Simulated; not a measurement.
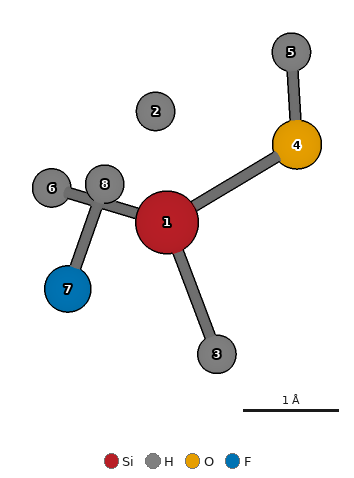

Fig. 1: The starting structure (ball-and-stick view, seen at a tilt; atoms are numbered from 1 in the order of the input).

Molecular dynamics, with input and output: SiH5OF (part 1 of 3)

The run: molecular dynamics of SiH5OF. Method and program: RKS PBE-D4/def2-SVP.

It belongs to a series of runs on one base structure; here: dynamics from the highest image of the converged band. Figures and captions count atoms from 1; the log counts them from 0 in places.

### Input file
```yaml
crystal:
  periodic: [false, false, false]
  atoms:
    - { symbol: Si, position_ang: [0.122692, -0.191687, -0.172917] }
    - { symbol: H, position_ang: [-0.479592, -0.130522, 1.465669] }
    - { symbol: H, position_ang: [1.409498, 0.118239, -0.860789] }
    - { symbol: O, position_ang: [-0.650883, 1.28106, -0.469741] }
    - { symbol: H, position_ang: [-1.544295, 1.369016, -0.091826] }
    - { symbol: H, position_ang: [-0.675807, -1.341324, -0.703652] }
    - { symbol: F, position_ang: [1.194446, -1.322974, 1.046171] }
    - { symbol: H, position_ang: [0.294443, -0.773307, 1.572487] }
basis:
  gaussian: { orbitals: def2-SVP }
hamiltonian:
  xc: pbe
  dispersion: d4
md:
  timestep: 0.5
  n_steps: 200
  ensemble: nve
  temperature: 300.0
  initial_velocities: maxwell_boltzmann
  seed: 4361
```

Launch command:
```bash
dft run input.yaml --threads 1 --pin off --max-ram 2048MiB --backend cpu --events-out ev --progress --plain --runs-dir out
```

### What the program printed
```
Engine: dft, aarch64-unknown-linux-gnu
Functional definition: PBE
  parameter kappa = 0.804
  parameter beta = 0.06672455060314922
  exchange = pbe_x(kappa = kappa, mu = beta*pi^2/3)
  correlation = pbe_c(beta = beta)
777 factors; their error is unknown
mean field evaluation 1: about -12701.4588 eV, gradient 5.8e1 eV
mean field evaluation 2: about -12662.9681 eV, gradient 1.5e2 eV
mean field evaluation 4: about -12706.8068 eV, gradient 1.6e1 eV
mean field evaluation 8: about -12707.1574 eV, gradient 1.7e-1 eV
mean field -12707.15746865 eV, -466.9794237523 hartree, gradient 6.6e-5 eV, S^2 0.000000; 0 other end points of the search recorded, 0 dependent functions left out
the calculation of the forces begins
reference -12707.15749727 eV, -466.9794248039 hartree; 18, 18 occupied and 53, 53 virtual orbitals, 777 factors
md step     0: t =     0.00 fs  T =   300.0 K  F+E_penalty+E_count = -12707.25884504 eV  E_kin = 0.232668 eV  conserved = -12707.02617704 eV  (24 SCF iters)
these checks for a lower state are left out or cut short: starts, cluster_reference, orbital_swaps, neighbouring_geometries, increment
777 factors; their error is unknown
mean field evaluation 16: about -12707.2021 eV, gradient 8.5e-1 eV
mean field -12707.15400378 eV, -466.9792964205 hartree, gradient 9.6e-6 eV, S^2 0.000000; 0 other end points of the search recorded, 0 dependent functions left out
the calculation of the forces begins
reference -12707.15403247 eV, -466.9792974748 hartree; 18, 18 occupied and 53, 53 virtual orbitals, 777 factors
md step     1: t =     0.50 fs  T =   295.3 K  F+E_penalty+E_count = -12707.25516800 eV  E_kin = 0.229058 eV  conserved = -12707.02610987 eV  (30 SCF iters)
[... from here on the SCF iterations and repeated set-up lines of each step are left out, up to the last step ...]
md step     2: t =     1.00 fs  T =   282.1 K  F+E_penalty+E_count = -12707.24478151 eV  E_kin = 0.218810 eV  conserved = -12707.02597125 eV  (30 SCF iters)
md step     3: t =     1.50 fs  T =   263.0 K  F+E_penalty+E_count = -12707.22982046 eV  E_kin = 0.204009 eV  conserved = -12707.02581183 eV  (30 SCF iters)
md step     4: t =     2.00 fs  T =   241.2 K  F+E_penalty+E_count = -12707.21278079 eV  E_kin = 0.187103 eV  conserved = -12707.02567801 eV  (30 SCF iters)
md step     5: t =     2.50 fs  T =   219.4 K  F+E_penalty+E_count = -12707.19578014 eV  E_kin = 0.170181 eV  conserved = -12707.02559914 eV  (30 SCF iters)
md step     6: t =     3.00 fs  T =   199.2 K  F+E_penalty+E_count = -12707.18008303 eV  E_kin = 0.154500 eV  conserved = -12707.02558262 eV  (30 SCF iters)
md step     7: t =     3.50 fs  T =   181.0 K  F+E_penalty+E_count = -12707.16597460 eV  E_kin = 0.140360 eV  conserved = -12707.02561509 eV  (30 SCF iters)
md step     8: t =     4.00 fs  T =   164.2 K  F+E_penalty+E_count = -12707.15298474 eV  E_kin = 0.127321 eV  conserved = -12707.02566349 eV  (30 SCF iters)
md step     9: t =     4.50 fs  T =   147.9 K  F+E_penalty+E_count = -12707.14041058 eV  E_kin = 0.114725 eV  conserved = -12707.02568559 eV  (30 SCF iters)
md step    10: t =     5.00 fs  T =   131.9 K  F+E_penalty+E_count = -12707.12797495 eV  E_kin = 0.102328 eV  conserved = -12707.02564705 eV  (30 SCF iters)
md step    11: t =     5.50 fs  T =   117.1 K  F+E_penalty+E_count = -12707.11634326 eV  E_kin = 0.090800 eV  conserved = -12707.02554360 eV  (30 SCF iters)
md step    12: t =     6.00 fs  T =   105.4 K  F+E_penalty+E_count = -12707.10716511 eV  E_kin = 0.081752 eV  conserved = -12707.02541355 eV  (30 SCF iters)
md step    13: t =     6.50 fs  T =    99.5 K  F+E_penalty+E_count = -12707.10246948 eV  E_kin = 0.077145 eV  conserved = -12707.02532407 eV  (30 SCF iters)
md step    14: t =     7.00 fs  T =   101.0 K  F+E_penalty+E_count = -12707.10364415 eV  E_kin = 0.078315 eV  conserved = -12707.02532951 eV  (30 SCF iters)
md step    15: t =     7.50 fs  T =   109.8 K  F+E_penalty+E_count = -12707.11061811 eV  E_kin = 0.085186 eV  conserved = -12707.02543218 eV  (29 SCF iters)
md step    16: t =     8.00 fs  T =   124.1 K  F+E_penalty+E_count = -12707.12182485 eV  E_kin = 0.096244 eV  conserved = -12707.02558124 eV  (26 SCF iters)
md step    17: t =     8.50 fs  T =   140.9 K  F+E_penalty+E_count = -12707.13498031 eV  E_kin = 0.109274 eV  conserved = -12707.02570617 eV  (29 SCF iters)
md step    18: t =     9.00 fs  T =   157.8 K  F+E_penalty+E_count = -12707.14815154 eV  E_kin = 0.122390 eV  conserved = -12707.02576172 eV  (30 SCF iters)
md step    19: t =     9.50 fs  T =   173.7 K  F+E_penalty+E_count = -12707.16046747 eV  E_kin = 0.134722 eV  conserved = -12707.02574522 eV  (30 SCF iters)
md step    20: t =    10.00 fs  T =   188.9 K  F+E_penalty+E_count = -12707.17218690 eV  E_kin = 0.146501 eV  conserved = -12707.02568634 eV  (30 SCF iters)
md step    21: t =    10.50 fs  T =   204.5 K  F+E_penalty+E_count = -12707.18425376 eV  E_kin = 0.158628 eV  conserved = -12707.02562564 eV  (29 SCF iters)
md step    22: t =    11.00 fs  T =   221.9 K  F+E_penalty+E_count = -12707.19766098 eV  E_kin = 0.172064 eV  conserved = -12707.02559694 eV  (30 SCF iters)
md step    23: t =    11.50 fs  T =   241.5 K  F+E_penalty+E_count = -12707.21290470 eV  E_kin = 0.187287 eV  conserved = -12707.02561782 eV  (29 SCF iters)
md step    24: t =    12.00 fs  T =   263.0 K  F+E_penalty+E_count = -12707.22968829 eV  E_kin = 0.204001 eV  conserved = -12707.02568764 eV  (29 SCF iters)
md step    25: t =    12.50 fs  T =   285.1 K  F+E_penalty+E_count = -12707.24692800 eV  E_kin = 0.221140 eV  conserved = -12707.02578781 eV  (29 SCF iters)
md step    26: t =    13.00 fs  T =   305.8 K  F+E_penalty+E_count = -12707.26305302 eV  E_kin = 0.237168 eV  conserved = -12707.02588544 eV  (29 SCF iters)
md step    27: t =    13.50 fs  T =   323.1 K  F+E_penalty+E_count = -12707.27653475 eV  E_kin = 0.250593 eV  conserved = -12707.02594189 eV  (29 SCF iters)
md step    28: t =    14.00 fs  T =   336.0 K  F+E_penalty+E_count = -12707.28649490 eV  E_kin = 0.260565 eV  conserved = -12707.02592941 eV  (29 SCF iters, 3 dispersion substeps)
md step    29: t =    14.50 fs  T =   344.6 K  F+E_penalty+E_count = -12707.29313009 eV  E_kin = 0.267280 eV  conserved = -12707.02585013 eV  (29 SCF iters, 3 dispersion substeps)
md step    30: t =    15.00 fs  T =   350.6 K  F+E_penalty+E_count = -12707.29766000 eV  E_kin = 0.271915 eV  conserved = -12707.02574498 eV  (29 SCF iters, 3 dispersion substeps)
md step    31: t =    15.50 fs  T =   355.9 K  F+E_penalty+E_count = -12707.30168961 eV  E_kin = 0.276014 eV  conserved = -12707.02567527 eV  (29 SCF iters, 3 dispersion substeps)
md step    32: t =    16.00 fs  T =   361.8 K  F+E_penalty+E_count = -12707.30628208 eV  E_kin = 0.280600 eV  conserved = -12707.02568198 eV  (29 SCF iters, 3 dispersion substeps)
md step    33: t =    16.50 fs  T =   368.3 K  F+E_penalty+E_count = -12707.31135869 eV  E_kin = 0.285609 eV  conserved = -12707.02574991 eV  (29 SCF iters, 3 dispersion substeps)
md step    34: t =    17.00 fs  T =   374.0 K  F+E_penalty+E_count = -12707.31591246 eV  E_kin = 0.290093 eV  conserved = -12707.02581940 eV  (26 SCF iters, 3 dispersion substeps)
md step    35: t =    17.50 fs  T =   377.9 K  F+E_penalty+E_count = -12707.31890500 eV  E_kin = 0.293078 eV  conserved = -12707.02582722 eV  (29 SCF iters, 3 dispersion substeps)
md step    36: t =    18.00 fs  T =   379.7 K  F+E_penalty+E_count = -12707.32022549 eV  E_kin = 0.294478 eV  conserved = -12707.02574761 eV  (30 SCF iters, 3 dispersion substeps)
md step    37: t =    18.50 fs  T =   381.0 K  F+E_penalty+E_count = -12707.32109585 eV  E_kin = 0.295492 eV  conserved = -12707.02560345 eV  (30 SCF iters, 3 dispersion substeps)
md step    38: t =    19.00 fs  T =   384.6 K  F+E_penalty+E_count = -12707.32373747 eV  E_kin = 0.298288 eV  conserved = -12707.02544952 eV  (30 SCF iters, 3 dispersion substeps)
md step    39: t =    19.50 fs  T =   393.5 K  F+E_penalty+E_count = -12707.33053293 eV  E_kin = 0.305186 eV  conserved = -12707.02534708 eV  (29 SCF iters, 3 dispersion substeps)
md step    40: t =    20.00 fs  T =   409.7 K  F+E_penalty+E_count = -12707.34307312 eV  E_kin = 0.317730 eV  conserved = -12707.02534268 eV  (28 SCF iters, 3 dispersion substeps)
md step    41: t =    20.50 fs  T =   433.2 K  F+E_penalty+E_count = -12707.36143269 eV  E_kin = 0.335979 eV  conserved = -12707.02545377 eV  (28 SCF iters, 3 dispersion substeps)
md step    42: t =    21.00 fs  T =   461.9 K  F+E_penalty+E_count = -12707.38391306 eV  E_kin = 0.358254 eV  conserved = -12707.02565918 eV  (27 SCF iters, 3 dispersion substeps)
md step    43: t =    21.50 fs  T =   491.9 K  F+E_penalty+E_count = -12707.40740041 eV  E_kin = 0.381504 eV  conserved = -12707.02589675 eV  (27 SCF iters, 3 dispersion substeps)
md step    44: t =    22.00 fs  T =   518.7 K  F+E_penalty+E_count = -12707.42836201 eV  E_kin = 0.402288 eV  conserved = -12707.02607425 eV  (27 SCF iters, 3 dispersion substeps)
md step    45: t =    22.50 fs  T =   539.2 K  F+E_penalty+E_count = -12707.44426754 eV  E_kin = 0.418161 eV  conserved = -12707.02610661 eV  (27 SCF iters, 3 dispersion substeps)
md step    46: t =    23.00 fs  T =   553.0 K  F+E_penalty+E_count = -12707.45485259 eV  E_kin = 0.428882 eV  conserved = -12707.02597054 eV  (26 SCF iters, 3 dispersion substeps)
md step    47: t =    23.50 fs  T =   563.0 K  F+E_penalty+E_count = -12707.46239505 eV  E_kin = 0.436650 eV  conserved = -12707.02574479 eV  (26 SCF iters, 3 dispersion substeps)
md step    48: t =    24.00 fs  T =   573.6 K  F+E_penalty+E_count = -12707.47045875 eV  E_kin = 0.444874 eV  conserved = -12707.02558472 eV  (27 SCF iters, 3 dispersion substeps)
md step    49: t =    24.50 fs  T =   587.9 K  F+E_penalty+E_count = -12707.48155730 eV  E_kin = 0.455940 eV  conserved = -12707.02561715 eV  (27 SCF iters, 3 dispersion substeps)
md step    50: t =    25.00 fs  T =   605.3 K  F+E_penalty+E_count = -12707.49527070 eV  E_kin = 0.469430 eV  conserved = -12707.02584033 eV  (28 SCF iters, 3 dispersion substeps)
md step    51: t =    25.50 fs  T =   621.7 K  F+E_penalty+E_count = -12707.50828758 eV  E_kin = 0.482170 eV  conserved = -12707.02611771 eV  (28 SCF iters, 3 dispersion substeps)
md step    52: t =    26.00 fs  T =   632.0 K  F+E_penalty+E_count = -12707.51644966 eV  E_kin = 0.490174 eV  conserved = -12707.02627574 eV  (28 SCF iters, 3 dispersion substeps)
md step    53: t =    26.50 fs  T =   633.3 K  F+E_penalty+E_count = -12707.51737122 eV  E_kin = 0.491155 eV  conserved = -12707.02621598 eV  (25 SCF iters, 3 dispersion substeps)
md step    54: t =    27.00 fs  T =   626.7 K  F+E_penalty+E_count = -12707.51197547 eV  E_kin = 0.486018 eV  conserved = -12707.02595794 eV  (28 SCF iters, 3 dispersion substeps)
md step    55: t =    27.50 fs  T =   617.2 K  F+E_penalty+E_count = -12707.50426083 eV  E_kin = 0.478655 eV  conserved = -12707.02560569 eV  (28 SCF iters, 3 dispersion substeps)
md step    56: t =    28.00 fs  T =   611.7 K  F+E_penalty+E_count = -12707.49971643 eV  E_kin = 0.474426 eV  conserved = -12707.02529070 eV  (27 SCF iters, 3 dispersion substeps)
md step    57: t =    28.50 fs  T =   616.5 K  F+E_penalty+E_count = -12707.50326842 eV  E_kin = 0.478146 eV  conserved = -12707.02512243 eV  (27 SCF iters, 3 dispersion substeps)
md step    58: t =    29.00 fs  T =   634.9 K  F+E_penalty+E_count = -12707.51755015 eV  E_kin = 0.492392 eV  conserved = -12707.02515791 eV  (27 SCF iters, 3 dispersion substeps)
md step    59: t =    29.50 fs  T =   666.1 K  F+E_penalty+E_count = -12707.54199529 eV  E_kin = 0.516607 eV  conserved = -12707.02538856 eV  (28 SCF iters, 3 dispersion substeps)
md step    60: t =    30.00 fs  T =   705.6 K  F+E_penalty+E_count = -12707.57298695 eV  E_kin = 0.547248 eV  conserved = -12707.02573862 eV  (27 SCF iters, 3 dispersion substeps)
md step    61: t =    30.50 fs  T =   746.6 K  F+E_penalty+E_count = -12707.60507688 eV  E_kin = 0.578997 eV  conserved = -12707.02607986 eV  (27 SCF iters, 3 dispersion substeps)
md step    62: t =    31.00 fs  T =   782.3 K  F+E_penalty+E_count = -12707.63300831 eV  E_kin = 0.606736 eV  conserved = -12707.02627232 eV  (27 SCF iters, 3 dispersion substeps)
md step    63: t =    31.50 fs  T =   809.3 K  F+E_penalty+E_count = -12707.65386866 eV  E_kin = 0.627638 eV  conserved = -12707.02623077 eV  (27 SCF iters, 3 dispersion substeps)
md step    64: t =    32.00 fs  T =   828.2 K  F+E_penalty+E_count = -12707.66832868 eV  E_kin = 0.642336 eV  conserved = -12707.02599318 eV  (27 SCF iters, 3 dispersion substeps)
md step    65: t =    32.50 fs  T =   843.6 K  F+E_penalty+E_count = -12707.68000877 eV  E_kin = 0.654290 eV  conserved = -12707.02571925 eV  (28 SCF iters, 3 dispersion substeps)
md step    66: t =    33.00 fs  T =   860.6 K  F+E_penalty+E_count = -12707.69302373 eV  E_kin = 0.667427 eV  conserved = -12707.02559705 eV  (28 SCF iters, 3 dispersion substeps)
md step    67: t =    33.50 fs  T =   881.3 K  F+E_penalty+E_count = -12707.70917427 eV  E_kin = 0.683472 eV  conserved = -12707.02570228 eV  (27 SCF iters, 3 dispersion substeps)
md step    68: t =    34.00 fs  T =   903.7 K  F+E_penalty+E_count = -12707.72681419 eV  E_kin = 0.700868 eV  conserved = -12707.02594584 eV  (28 SCF iters, 3 dispersion substeps)
md step    69: t =    34.50 fs  T =   923.2 K  F+E_penalty+E_count = -12707.74217140 eV  E_kin = 0.716019 eV  conserved = -12707.02615223 eV  (28 SCF iters, 3 dispersion substeps)
md step    70: t =    35.00 fs  T =   935.8 K  F+E_penalty+E_count = -12707.75198568 eV  E_kin = 0.725797 eV  conserved = -12707.02618914 eV  (28 SCF iters, 3 dispersion substeps)
md step    71: t =    35.50 fs  T =   940.6 K  F+E_penalty+E_count = -12707.75555966 eV  E_kin = 0.729523 eV  conserved = -12707.02603641 eV  (28 SCF iters, 3 dispersion substeps)
md step    72: t =    36.00 fs  T =   940.4 K  F+E_penalty+E_count = -12707.75513889 eV  E_kin = 0.729369 eV  conserved = -12707.02576945 eV  (25 SCF iters, 3 dispersion substeps)
md step    73: t =    36.50 fs  T =   940.3 K  F+E_penalty+E_count = -12707.75479862 eV  E_kin = 0.729297 eV  conserved = -12707.02550179 eV  (28 SCF iters, 3 dispersion substeps)
md step    74: t =    37.00 fs  T =   945.6 K  F+E_penalty+E_count = -12707.75868262 eV  E_kin = 0.733349 eV  conserved = -12707.02533395 eV  (28 SCF iters, 3 dispersion substeps)
md step    75: t =    37.50 fs  T =   959.4 K  F+E_penalty+E_count = -12707.76940449 eV  E_kin = 0.744080 eV  conserved = -12707.02532463 eV  (28 SCF iters, 3 dispersion substeps)
md step    76: t =    38.00 fs  T =   982.0 K  F+E_penalty+E_count = -12707.78710042 eV  E_kin = 0.761621 eV  conserved = -12707.02547953 eV  (28 SCF iters, 3 dispersion substeps)
md step    77: t =    38.50 fs  T =  1010.4 K  F+E_penalty+E_count = -12707.80934343 eV  E_kin = 0.783595 eV  conserved = -12707.02574869 eV  (28 SCF iters, 3 dispersion substeps)
md step    78: t =    39.00 fs  T =  1039.2 K  F+E_penalty+E_count = -12707.83196060 eV  E_kin = 0.805928 eV  conserved = -12707.02603257 eV  (28 SCF iters, 3 dispersion substeps)
md step    79: t =    39.50 fs  T =  1063.0 K  F+E_penalty+E_count = -12707.85061593 eV  E_kin = 0.824405 eV  conserved = -12707.02621126 eV  (28 SCF iters, 3 dispersion substeps)
md step    80: t =    40.00 fs  T =  1078.6 K  F+E_penalty+E_count = -12707.86268238 eV  E_kin = 0.836485 eV  conserved = -12707.02619697 eV  (28 SCF iters, 3 dispersion substeps)
md step    81: t =    40.50 fs  T =  1086.4 K  F+E_penalty+E_count = -12707.86853410 eV  E_kin = 0.842533 eV  conserved = -12707.02600124 eV  (28 SCF iters, 3 dispersion substeps)
md step    82: t =    41.00 fs  T =  1090.2 K  F+E_penalty+E_count = -12707.87128978 eV  E_kin = 0.845535 eV  conserved = -12707.02575525 eV  (27 SCF iters, 3 dispersion substeps)
md step    83: t =    41.50 fs  T =  1094.9 K  F+E_penalty+E_count = -12707.87478541 eV  E_kin = 0.849151 eV  conserved = -12707.02563425 eV  (28 SCF iters, 3 dispersion substeps)
md step    84: t =    42.00 fs  T =  1102.7 K  F+E_penalty+E_count = -12707.88093669 eV  E_kin = 0.855211 eV  conserved = -12707.02572614 eV  (28 SCF iters, 3 dispersion substeps)
md step    85: t =    42.50 fs  T =  1112.0 K  F+E_penalty+E_count = -12707.88841422 eV  E_kin = 0.862451 eV  conserved = -12707.02596313 eV  (27 SCF iters, 3 dispersion substeps)
md step    86: t =    43.00 fs  T =  1118.5 K  F+E_penalty+E_count = -12707.89364287 eV  E_kin = 0.867464 eV  conserved = -12707.02617930 eV  (28 SCF iters, 3 dispersion substeps)
md step    87: t =    43.50 fs  T =  1118.0 K  F+E_penalty+E_count = -12707.89330804 eV  E_kin = 0.867078 eV  conserved = -12707.02622964 eV  (28 SCF iters, 3 dispersion substeps)
md step    88: t =    44.00 fs  T =  1109.5 K  F+E_penalty+E_count = -12707.88658578 eV  E_kin = 0.860512 eV  conserved = -12707.02607382 eV  (28 SCF iters, 3 dispersion substeps)
md step    89: t =    44.50 fs  T =  1096.0 K  F+E_penalty+E_count = -12707.87582013 eV  E_kin = 0.850042 eV  conserved = -12707.02577846 eV  (28 SCF iters, 3 dispersion substeps)
```

Timing: the PBE-D4/def2-SVP dynamics run behind this (8 atoms in its input) took 5.1 min on one thread of Arm Neoverse V2, with a peak memory of 0.11 GiB. The host was shared with other jobs. The program was a development build.
